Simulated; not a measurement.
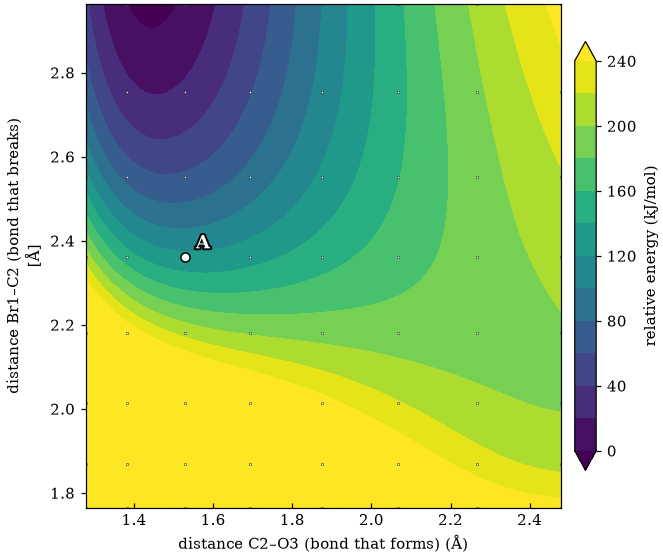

The reacting system CH4BrO (fragments CH₃Br + HO where the first distance is long, Br + CH₄O where the second is long), charge −1. Coordinates scanned: (1) distance C2–O3 (bond that forms); (2) distance Br1–C2 (bond that breaks). Relaxed at each point: all other coordinates. Grid: 8 × 8 points. Points are written as (first, second). All energies are given in kJ/mol relative to the lowest grid point. The reference is spin-restricted, so regions where a bond is pulled apart into radicals lie too high. Level of theory: RKS PBE0-D4/def2-SVPD.

The picture shows filled contours, dots at the grid points, one colour for all values above the top of the scale, the point A. Between grid points the surface is interpolated.

> Which way does the force act at A, and how strong is it?

A, at (1.529 Å, 2.360 Å), is not a stationary point. The computed force is 27 kJ/mol for each Å towards larger values of the first coordinate and 410 kJ/mol for each Å towards larger values of the second coordinate.

Timing: the run behind this (7 atoms in its input) took 20 min of wall time on one thread of Arm Neoverse V2. Command: `dft run input.yaml --threads 1 --pin off --max-ram 2560MiB --backend cpu --events-out ev --progress --plain --runs-dir out`. The host was shared with other jobs. The program was a development build.
